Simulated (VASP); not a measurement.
# CaSb2: structure and properties in VASP, part 2 of 5

What structure and properties does r2SCAN give CaSb2, and how near are they to the measured ones? The start is a computed cell from the Materials Project.

VASP 6.6.1, plane waves and PAW; the level of theory is named at each step.

Still holding for the runs below: The k-mesh is coarse for a metal.

So far. Step 2 (Relaxing cell and atoms (r2SCAN)): It ends with a largest force of 0.008 eV/Å and a pressure of 0.01 GPa.

## 3. Density, ELF and potential (r2SCAN)

Level of this step: r2SCAN; plane waves and PAW (Ca_sv, Sb) (VASP).

A single point on the relaxed cell gives a clean self-consistent state, with density, ELF and potential written out.

INCAR reads:

```
SYSTEM = CaSb2
PREC = Accurate
ENCUT = 400
EDIFF = 1E-06
NELM = 100
ISMEAR = 0
SIGMA = 0.05
LREAL = .FALSE.
ALGO = Normal
METAGGA = R2SCAN
LASPH = .TRUE.
NBANDS = 26
LORBIT = 11
LWAVE = .FALSE.
LCHARG = .TRUE.
ISIF = 2
LELF = .TRUE.
LVHAR = .TRUE.
```

POSCAR reads:

```
CaSb2
1.0
    4.7416837771      0.0000000000     -0.1263469933
    0.0000000000      4.2663206452      0.0000000000
   -2.2870997100      0.0000000000      8.7926201213
Ca Sb
2 4
Direct
    0.4410885557      0.2500000000      0.2871665724
    0.5589114443      0.7500000000      0.7128334276
    0.8087143576      0.2500000000      0.0223305380
    0.1912856424      0.7500000000      0.9776694620
    0.0160952902      0.2500000000      0.6154024184
    0.9839047098      0.7500000000      0.3845975816
```

KPOINTS reads:

```
Automatic mesh
0
Gamma
5 5 3
0 0 0
```

Potentials, in the order of the species: Ca_sv and Sb (PBE family, release 64).

Started as:

```bash
> mpirun -np 4 vasp_std
```

The log of the run:

```text
[banner, memory and clock lines left out]
running    4 mpi-ranks, on    1 nodes
 distrk:  each k-point on    4 cores,    1 groups
 distr:  one band on    1 cores,    4 groups

 POSCAR found type information on POSCAR CaSb
 POSCAR found :  2 types and       6 ions
 [... a notice as in an earlier step ...]

 LDA part: xc-table for (None), standard interpolation
|                                                                             |
|           W    W    AA    RRRRR   N    N  II  N    N   GGGG   !!!           |
|           W    W   A  A   R    R  NN   N  II  NN   N  G    G  !!!           |
|           W    W  A    A  R    R  N N  N  II  N N  N  G       !!!           |
|           W WW W  AAAAAA  RRRRR   N  N N  II  N  N N  G  GGG   !            |
|           WW  WW  A    A  R   R   N   NN  II  N   NN  G    G                |
|           W    W  A    A  R    R  N    N  II  N    N   GGGG   !!!           |
|                                                                             |
|     The number of bands has been changed from the values supplied in        |
|     The orbitals not found in the WAVECAR file will be initialized with     |
|     random numbers, which is usually adequate. For correlated               |
|     calculations, however, you should redo the groundstate calculation.     |
|     I found NBANDS = 26. Now, NBANDS = 28.                                  |
|                                                                             |

 POSCAR, INCAR and KPOINTS ok, starting setup
 FFT: planning ... GRIDC
 FFT: planning ... GRID_SOFT
 FFT: planning ... GRID
 WAVECAR not read
 entering main loop
       N       E                     dE             d eps       ncg     rms          rms(c)
DAV:   1     0.161534498583E+03    0.16153E+03   -0.15344E+04  1392   0.105E+03
DAV:   2    -0.105254937221E+03   -0.26679E+03   -0.26171E+03  1480   0.292E+02
DAV:   3    -0.125642806385E+03   -0.20388E+02   -0.20139E+02  2204   0.637E+01
DAV:   4    -0.127215307495E+03   -0.15725E+01   -0.15599E+01  2232   0.147E+01
DAV:   5    -0.127282248016E+03   -0.66941E-01   -0.66928E-01  1956   0.272E+00    0.529E+00
DAV:   6    -0.121033399147E+03    0.62488E+01   -0.53158E+00  2208   0.110E+01    0.452E+00
DAV:   7    -0.121132224318E+03   -0.98825E-01   -0.40216E-01  2000   0.305E+00    0.262E+00
DAV:   8    -0.121157629975E+03   -0.25406E-01   -0.10152E-01  2100   0.195E+00    0.248E-01
DAV:   9    -0.121157922316E+03   -0.29234E-03   -0.43092E-03  1860   0.358E-01    0.106E-01
DAV:  10    -0.121158033284E+03   -0.11097E-03   -0.75558E-04  2228   0.116E-01    0.382E-02
DAV:  11    -0.121158060292E+03   -0.27008E-04   -0.92342E-05  2312   0.491E-02    0.157E-02
DAV:  12    -0.121158063141E+03   -0.28493E-05   -0.13050E-05  1732   0.204E-02    0.432E-03
DAV:  13    -0.121158062957E+03    0.18405E-06   -0.14832E-06  1232   0.846E-03
   1 F= -.12115806E+03 E0= -.12115802E+03  d E =-.837882E-04
```

The job ended after 78 s (4 MPI ranks of AMD EPYC 7R43, shared host; peak memory 0.6 GiB).

OUTCAR, selected parts (step 3):

```text
  LATTYP: Found a simple monoclinic cell.
 ALAT       =     4.7433668006
 B/A-ratio  =     0.8994287865
 C/A-ratio  =     1.8988999463
 COS(beta)  =    -0.2467890792

 Found     24 irreducible k-points:

   k-points           NKPTS =     24   k-points in BZ     NKDIM =     24   number of bands    NBANDS=     28

   ENCUT  =  400.0 eV  29.40 Ry    5.42 a.u.   7.74  6.96 14.82*2*pi/ulx,y,z

   NELECT =      40.0000    total number of electrons

 E-fermi :   6.3297

 k-point     1 :       0.0000    0.0000    0.0000
  band No.  band energies     occupation
    ...
     16       3.5903      2.00000
     17       3.6189      2.00000
     18       3.7990      2.00000
     19       5.4636      2.00000
     20       6.2328      1.99388
     21       6.6688      0.00000
     22       7.3386      0.00000
     23       7.3494      0.00000
     24       8.1532      0.00000
     25       8.6073      0.00000
    ...

 k-point     2 :       0.2000    0.0000    0.0000
  band No.  band energies     occupation
    ...
     16       3.6383      2.00000
     17       3.8958      2.00000
     18       3.9263      2.00000
     19       5.0509      2.00000
     20       6.0725      2.00000
     21       6.7410      0.00000
     22       6.8679      0.00000
     23       7.6772      0.00000
     24       8.2552      0.00000
     25       8.6710      0.00000
    ...

  Total        0.0318456     -0.0087994      0.0153563      0.0000000      0.0000000      0.0144656
  in kB        0.2888523     -0.0798140      0.1392878      0.0000000      0.0000000      0.1312088
  external PRESSURE =       0.1161087 kB  Pullay stress =       0.0000000 kB

 POSITION                                       TOTAL-FORCE (eV/Angst)
 -----------------------------------------------------------------------------------
      1.43472      1.06658      2.46922         0.003417      0.000000     -0.002969
      1.01986      3.19974      6.19706        -0.003417      0.000000      0.002969
      3.78360      1.06658      0.09417        -0.005719      0.000000      0.005740
     -1.32901      3.19974      8.57211         0.005719      0.000000     -0.005740
     -1.33117      1.06658      5.40897        -0.000938      0.000000     -0.008149
      3.78575      3.19974      3.25731         0.000938      0.000000      0.008149
 -----------------------------------------------------------------------------------
    total drift:                                0.000000      0.000000     -0.000000

  FREE ENERGIE OF THE ION-ELECTRON SYSTEM (eV)
  ---------------------------------------------------
  free  energy   TOTEN  =      -121.1580629574 eV

  energy  without entropy=     -121.1579791692  energy(sigma->0) =     -121.15802106

[... 5 parts as in an earlier step ...]

[... 7 further parts left out ...]
```

Numbers from this step:

```
SCF cycles          : 13
bands               : 28
free energy (TOTEN) : -121.1581 eV
pressure            : 0.01161 GPa
```

Valence electrons inside each PAW sphere by angular momentum. Sphere charges, by row:

| atom | s (e) | p (e) | d (e) | tot (e) |
| --- | --- | --- | --- | --- |
| Ca1 | 2.024 | 5.841 | 0.243 | 8.108 |
| Ca2 | 2.024 | 5.841 | 0.243 | 8.108 |
| Sb3 | 1.164 | 1.235 | 0.028 | 2.427 |
| Sb4 | 1.164 | 1.235 | 0.028 | 2.427 |
| Sb5 | 1.156 | 1.268 | 0.025 | 2.449 |
| Sb6 | 1.156 | 1.268 | 0.025 | 2.449 |

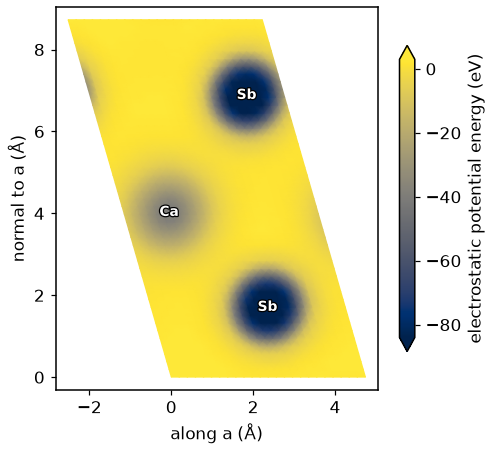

Electrostatic potential energy in the ac plane at fractional y = 0.250, with atoms of Ca and Sb within 0.2 Å of it. With pseudopotentials it is smooth inside the atoms' cores, unlike the true potential. The map starts off the cell's origin, so that atoms lie inside it.

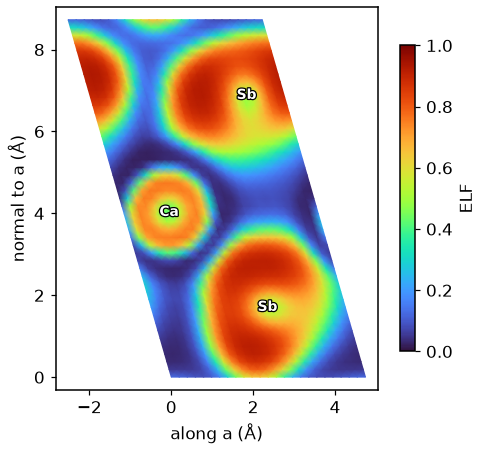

ELF in the ac plane at fractional y = 0.250, with atoms of Ca and Sb within 0.2 Å of it. It is the smooth field of the valence electrons, not physical close to the nuclei. The map starts off the cell's origin, so that atoms lie inside it.

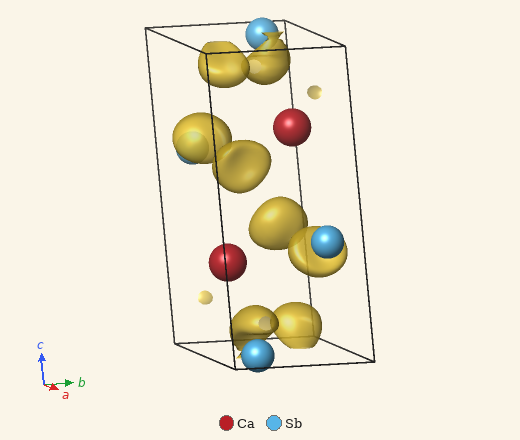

Surface of ELF = 0.85.

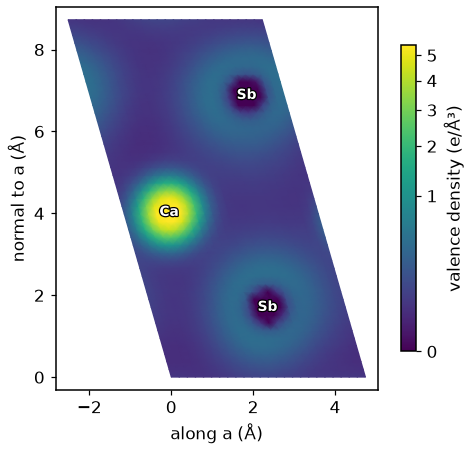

Valence density in the ac plane at fractional y = 0.250, with atoms of Ca and Sb within 0.2 Å of it. It is the smooth field of the valence electrons, not physical close to the nuclei. The map starts off the cell's origin, so that atoms lie inside it. The colour scale is stretched toward low values.

In this run the pressure is 0.01 GPa, small enough to go on.

## 4. Band structure (r2SCAN)

Levels along the symmetry lines show where the bands peak and cross; KPOINTS_OPT computes them in the converged potential.

Changes to INCAR since step 3:

```diff
@@ -11,8 +11,6 @@
 LASPH = .TRUE.
-NBANDS = 26
+NBANDS = 36
 LORBIT = 11
 LWAVE = .FALSE.
-LCHARG = .TRUE.
-ISIF = 2
-LELF = .TRUE.
-LVHAR = .TRUE.
+LCHARG = .FALSE.
+KPAR = 4
```

POSCAR is that of step 3.

KPOINTS is that of step 3.

KPOINTS_OPT reads:

```
Line mode
16
Line-mode
Reciprocal
  0.00000000   0.00000000   0.00000000 GAMMA
  0.00000000   0.00000000  -0.50000000 Y

  0.00000000   0.00000000  -0.50000000 Y
 -0.46323089   0.00000000  -0.25385197 H

 -0.46323089   0.00000000  -0.25385197 H
 -0.50000000   0.00000000   0.00000000 C

 -0.50000000   0.00000000   0.00000000 C
 -0.50000000  -0.50000000   0.00000000 E

 -0.50000000  -0.50000000   0.00000000 E
 -0.53676911  -0.50000000   0.25385197 M1

 -0.53676911  -0.50000000   0.25385197 M1
 -0.50000000  -0.50000000   0.50000000 A

 -0.50000000  -0.50000000   0.50000000 A
 -0.50000000   0.00000000   0.50000000 X

 -0.50000000   0.00000000   0.50000000 X
 -0.53676911   0.00000000   0.25385197 H1

 -0.46323089  -0.50000000  -0.25385197 M
  0.00000000  -0.50000000  -0.50000000 D

  0.00000000  -0.50000000  -0.50000000 D
  0.00000000  -0.50000000   0.00000000 Z

  0.00000000   0.00000000  -0.50000000 Y
  0.00000000  -0.50000000  -0.50000000 D
```

Started as:

```bash
> mpirun -np 4 vasp_std
```

The log of the run:

```text
[banner, memory and clock lines left out]
running    4 mpi-ranks, on    1 nodes
 distrk:  each k-point on    1 cores,    4 groups
 distr:  one band on    1 cores,    1 groups

 POSCAR found type information on POSCAR CaSb
 POSCAR found :  2 types and       6 ions
 [... a notice as in an earlier step ...]

 LDA part: xc-table for (None), standard interpolation
 POSCAR, INCAR and KPOINTS ok, starting setup
 FFT: planning ... GRIDC
 FFT: planning ... GRID_SOFT
 FFT: planning ... GRID
 WAVECAR not read
 entering main loop
       N       E                     dE             d eps       ncg     rms          rms(c)
DAV:   1     0.151945220042E+03    0.15195E+03   -0.14809E+04  1744   0.813E+02
DAV:   2    -0.108250234755E+03   -0.26020E+03   -0.25265E+03  2020   0.239E+02
DAV:   3    -0.125707000667E+03   -0.17457E+02   -0.17191E+02  2680   0.512E+01
DAV:   4    -0.127221465821E+03   -0.15145E+01   -0.14865E+01  2832   0.115E+01
DAV:   5    -0.127282630734E+03   -0.61165E-01   -0.61152E-01  2324   0.214E+00    0.529E+00
DAV:   6    -0.121039909673E+03    0.62427E+01   -0.40089E+00  2956   0.857E+00    0.470E+00
DAV:   7    -0.121130737355E+03   -0.90828E-01   -0.32153E-01  2368   0.240E+00    0.266E+00
DAV:   8    -0.121157558756E+03   -0.26821E-01   -0.76611E-02  2536   0.144E+00    0.288E-01
DAV:   9    -0.121157916044E+03   -0.35729E-03   -0.40902E-03  2472   0.292E-01    0.124E-01
DAV:  10    -0.121158030728E+03   -0.11468E-03   -0.67422E-04  2428   0.101E-01    0.279E-02
DAV:  11    -0.121158057769E+03   -0.27041E-04   -0.78897E-05  2852   0.325E-02    0.234E-02
DAV:  12    -0.121158062134E+03   -0.43650E-05   -0.79282E-06  2268   0.121E-02    0.921E-03
DAV:  13    -0.121158063013E+03   -0.87893E-06   -0.52793E-06  1780   0.115E-02
   1 F= -.12115806E+03 E0= -.12115802E+03  d E =-.838276E-04
 Start KPOINTS_OPT (optional k-point list driver)
k-point batch [1-24\176]
       N       E                     dE             ncg
DAV:   1    -0.846347599522E+03   -0.51299E+04     1728
DAV:   2    -0.732881555448E+04   -0.64825E+04     1944
DAV:   3    -0.773048879916E+04   -0.40167E+03     2628
DAV:   4    -0.775893038041E+04   -0.28442E+02     2836
DAV:   5    -0.776045588796E+04   -0.15255E+01     2312
DAV:   6    -0.776047584668E+04   -0.19959E-01     2576
DAV:   7    -0.776047645855E+04   -0.61187E-03     2300
DAV:   8    -0.776047647330E+04   -0.14745E-04     2464
DAV:   9    -0.776047647364E+04   -0.34035E-06     1480
[...]
k-point batch [169-176\176]
       N       E                     dE             ncg
DAV:   1     0.911512820238E+04   -0.67116E+04      592
DAV:   2     0.702885710953E+04   -0.20863E+04      680
DAV:   3     0.689206132649E+04   -0.13680E+03      848
DAV:   4     0.688293593396E+04   -0.91254E+01      952
DAV:   5     0.688248076666E+04   -0.45517E+00      780
DAV:   6     0.688247531904E+04   -0.54476E-02      896
DAV:   7     0.688247518525E+04   -0.13378E-03      772
DAV:   8     0.688247518133E+04   -0.39224E-05      792
DAV:   9     0.688247518124E+04   -0.91007E-07      476
```

It took 7.4 min on 4 MPI ranks; peak memory 1.1 GiB.

From OUTCAR (step 4):

```text
 Found     24 irreducible k-points:

   k-points           NKPTS =     24   k-points in BZ     NKDIM =     24   number of bands    NBANDS=     36

   NELECT =      40.0000    total number of electrons

 E-fermi :   6.3296

 k-point     1 :       0.0000    0.0000    0.0000
  band No.  band energies     occupation
    ...
     16       3.5903      2.00000
     17       3.6189      2.00000
     18       3.7990      2.00000
     19       5.4636      2.00000
     20       6.2327      1.99388
     21       6.6687      0.00000
     22       7.3386      0.00000
     23       7.3493      0.00000
     24       8.1532      0.00000
     25       8.6072      0.00000
    ...

 k-point     2 :       0.2000    0.0000    0.0000
  band No.  band energies     occupation
    ...
     16       3.6382      2.00000
     17       3.8958      2.00000
     18       3.9262      2.00000
     19       5.0508      2.00000
     20       6.0724      2.00000
     21       6.7409      0.00000
     22       6.8678      0.00000
     23       7.6772      0.00000
     24       8.2552      0.00000
     25       8.6710      0.00000
    ...

  Total        0.0355253     -0.0057039      0.0188667      0.0000000      0.0000000      0.0147411
  in kB        0.3222289     -0.0517367      0.1711285      0.0000000      0.0000000      0.1337074
  external PRESSURE =       0.1472069 kB  Pullay stress =       0.0000000 kB

 POSITION                                       TOTAL-FORCE (eV/Angst)
 -----------------------------------------------------------------------------------
      1.43472      1.06658      2.46922         0.003432      0.000000     -0.003024
      1.01986      3.19974      6.19706        -0.003432      0.000000      0.003024
      3.78360      1.06658      0.09417        -0.005876      0.000000      0.005647
     -1.32901      3.19974      8.57211         0.005876      0.000000     -0.005647
     -1.33117      1.06658      5.40897        -0.001052      0.000000     -0.008388
      3.78575      3.19974      3.25731         0.001052      0.000000      0.008388
 -----------------------------------------------------------------------------------
    total drift:                                0.000000      0.000000     -0.000000

  FREE ENERGIE OF THE ION-ELECTRON SYSTEM (eV)
  ---------------------------------------------------
  free  energy   TOTEN  =      -121.1580630129 eV

  energy  without entropy=     -121.1579791853  energy(sigma->0) =     -121.15802110

[... 9 parts as in an earlier step ...]

[... 5 further parts left out ...]
```

Spin-orbit coupling is off here; with elements this heavy it splits and shifts levels by tenths of an eV or more.

This step gave:

```
bands    : 36
pressure : 0.01472 GPa
```

Electronic bands along the path, in eV, zero at the Fermi level; # counts the bands kept:

| point | #7 | #8 | #9 | #10 | #11 | #12 | #13 | #14 |
| --- | --- | --- | --- | --- | --- | --- | --- | --- |
| Γ | -2.71 | -2.53 | -0.87 | -0.10 | 0.34 | 1.01 | 1.02 | 1.82 |
| Y | -2.69 | -1.18 | -1.12 | -0.49 | 0.74 | 0.88 | 1.31 | 1.65 |
| H | -2.09 | -1.79 | -1.01 | -0.09 | 0.08 | 0.37 | 0.78 | 0.86 |
| C | -2.51 | -1.90 | -0.70 | -0.39 | -0.23 | 0.76 | 0.76 | 1.01 |
| E | -2.87 | -2.87 | -1.86 | -1.86 | 0.89 | 0.89 | 2.00 | 2.00 |
| M1 | -2.99 | -2.99 | -2.06 | -2.06 | 0.99 | 0.99 | 2.54 | 2.54 |
| A | -3.12 | -3.12 | -2.25 | -2.25 | 1.28 | 1.28 | 2.76 | 2.76 |
| X | -1.91 | -1.72 | -1.27 | 0.02 | 0.40 | 0.42 | 0.46 | 0.51 |
| H1 | -2.09 | -1.79 | -1.01 | -0.09 | 0.08 | 0.37 | 0.78 | 0.86 |
| jump to M | -2.99 | -2.99 | -2.06 | -2.06 | 0.99 | 0.99 | 2.54 | 2.54 |
| D | -2.16 | -2.16 | -1.91 | -1.91 | -0.01 | -0.01 | 1.95 | 1.95 |
| Z | -1.81 | -1.81 | -1.35 | -1.35 | -0.01 | -0.01 | 0.23 | 0.23 |
| jump to Y | -2.69 | -1.18 | -1.12 | -0.49 | 0.74 | 0.88 | 1.31 | 1.65 |
| D | -2.16 | -2.16 | -1.91 | -1.91 | -0.01 | -0.01 | 1.95 | 1.95 |

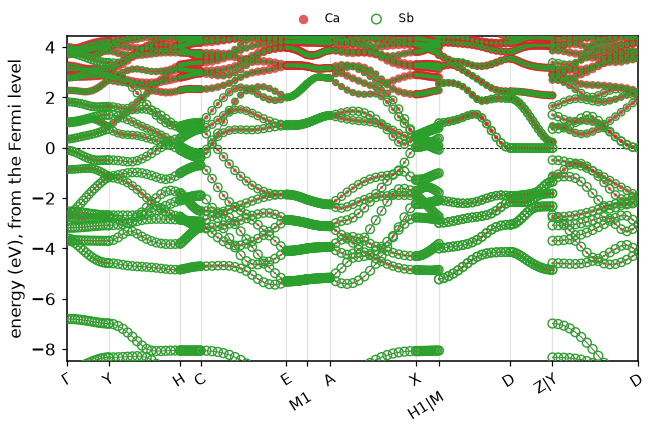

Electronic bands along the path; dots are coloured as in the legend, and their area grows with the weight.

There is no gap at this level.

(Continued in part 3 of 5.)

[Lines on the potential files, build, host, timing and source positions are cut from VASP's logs without a mark.]

[Logs are printed without paths, hosts, clocks, repeated set-up lines and the standing remarks that a program may print on its own settings, such as how far it seeks lower states.]

[Hosts, paths, dates, database ids (printed as entryN), source tags and the programs' standing remarks are cut or masked in the printed files.]

[A measured line is paired with the nearest computed mode of its activity, which favours agreement.]

[In band tables of VASP the shares of atoms and orbitals are scaled to a sum of 1 inside the atoms' spheres.]
